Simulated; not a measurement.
# ZrNb3N: one candidate of a structure search

Where does this trial cell of ZrNb3N go when cell and atoms are let free?

Program: an electronic-structure code. Level of theory: DFT PBE, scalar-relativistic, plane waves, PAW. These are calculated values, not measurements.

1 further run of the same task is left out (set aside as unsound or not needed).

## Step 1: The system as given

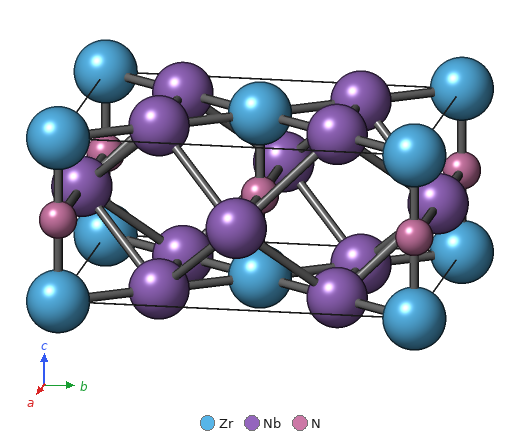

The starting structure, seen slightly off an axis (zirconium blue, niobium purple, nitrogen pink). Atoms on the faces are drawn again on the opposite ones. The cell drawn here is the conventional one.

Structure file:

```xyz
5
Lattice="2.7320 -3.8096 0.0000 2.7320 3.8096 0.0000 0.0000 0.0000 3.5539" Properties=species:S:1:pos:R:3 pbc="T T T"
Zr    0.0000    0.0000    0.0000
Nb    1.3660    1.9048    0.0000
Nb    1.3660   -1.9048    0.0000
Nb    2.7320    0.0000    1.7769
N     0.0000    0.0000    1.7769
```

A structure generator made this guess: random cell by space group and Wyckoff sites (Cmmm, No. 65). Lengths come from tabulated atomic sizes and are only a guess.

## Step 2: The guess as it stands, on a coarse mesh

Input file input.yaml:

```yaml
crystal:
  lattice:
    - [2.73200067, -3.80955435, 0.0]
    - [2.73200067, 3.80955435, 0.0]
    - [0.0, 0.0, 3.55385788]
  atoms:
    - { symbol: Zr, position: [0.0, 0.0, 0.0] }
    - { symbol: Nb, position: [0.0, 0.5, 0.0] }
    - { symbol: Nb, position: [0.5, 0.0, 0.0] }
    - { symbol: Nb, position: [0.5, 0.5, 0.5] }
    - { symbol: "N", position: [0.0, 0.0, 0.5] }
basis:
  ecutwfc: 420
kpoints:
  mp_grid: { grid: [4, 4, 6] }
hamiltonian:
  xc: pbe
scf:
  occupations: { method: gaussian, width: 0.1 }
  lower_state_search: "off"
output:
  forces: true
  stress: true
  eigenvalues: true
```

Started as:

```console
dft run input.yaml --threads 1 --pin off --max-ram 2560MiB --backend cpu --events-out ev --progress --plain --runs-dir out
```

Output, cut to the lines that bear on the results:

```text
Warning: RAYON_NUM_THREADS=1 ignored (pool sized by the plan → 1); use --threads N
[...]
Pseudopotentials: kind: paw
Pseudopotential: Zr, paw, valence charge 12, recommended cutoff 420 eV (normal), Zr.paw
Pseudopotential: Nb, paw, valence charge 13, recommended cutoff 420 eV (normal), Nb.paw
Pseudopotential: N, paw, valence charge 5, recommended cutoff 420 eV (normal), N.paw
Functional definition: PBE
[...]
Crystal: 5 atoms, lattice volume = 73.975 Å³
Basis set: ecut = 420 eV, 1427 PW (Γ), exchange–correlation on 64×64×48 points (8 copies of the dense FFT grid, shifted against one another)
Bands: 34, of which v1, the nominal top of the filled ones, is band 28 counted from 1 (27 counted from 0)
Symmetry: 8 space group operations
[...]
SCF converged after 7 iterations
Free energy (F): -18214.700046 eV
[...]
E sigma→0 (E₀):  -18214.691258 eV
Entropy (-TS):   -0.017575 eV (-3.515 meV/atom)
Fermi energy:    18.550737 eV
[...]
--- Forces (eV/Å), atoms counted from 1 ---
  atom   1  Zr     0.00000000     0.00000000     0.00000000
  atom   2  Nb     0.00000000    -0.00000000     0.00000000
  atom   3  Nb    -0.00000000     0.00000000     0.00000000
  atom   4  Nb     0.00000000     0.00000000     0.00000000
  atom   5  N     -0.00000000     0.00000000     0.00000000
[...]
--- Stress (GPa, compression-positive) ---
       34.319936       0.000000       0.000000
        0.000000      70.247900       0.000000
        0.000000       0.000000      75.650050
  P = ⅓ Tr σ = 60.0726 GPa (600.726 kbar)
--- Band table (eV; the first three rows and the last of 28) ---
[...]
```

Wall time 1.6 s (1 thread of AMD EPYC 9R45 (Zen 5), shared host); peak memory 0.41 GiB.

Read-out: pressure 60.1 GPa, largest force 0.00 eV/Å, gap on this mesh none (metal). A cheap, loose relaxation comes first.

(Continued in part 2 of 4.)
